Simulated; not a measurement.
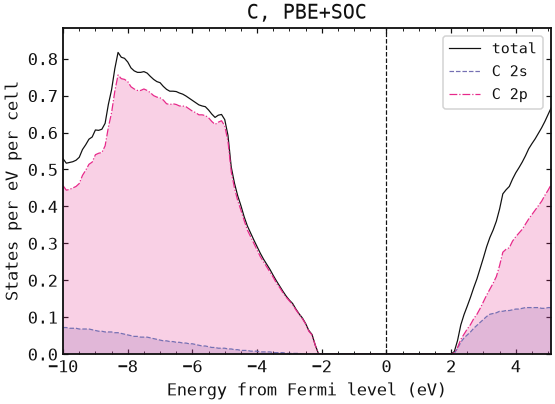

Density of states. Energies are counted from the Fermi level. The partial curves are projected on Löwdin-orthogonalised atomic shells.

System: C, space group Fd-3m (No. 227), 2 atoms in the cell, diamond type.

Method: DFT PBE, spin-orbit coupling, plane waves, PAW, 12×12×12 k mesh, 600 eV cutoff.

Q: Metal or insulator, going by the density of states?

A: There is a gap; over the k points computed it is 4.13 eV.

Q: Which states form the band edges?

A: By projected weight, the top eV of the valence band is C 2p almost alone; the bottom eV of the conduction band is C 2p (60 %) and C 2s (40 %).

The run behind this (2 atoms in its input, 2 SCF iterations) needed 10 s (wall time) on 4 threads (processor not recorded). The program was a development build.
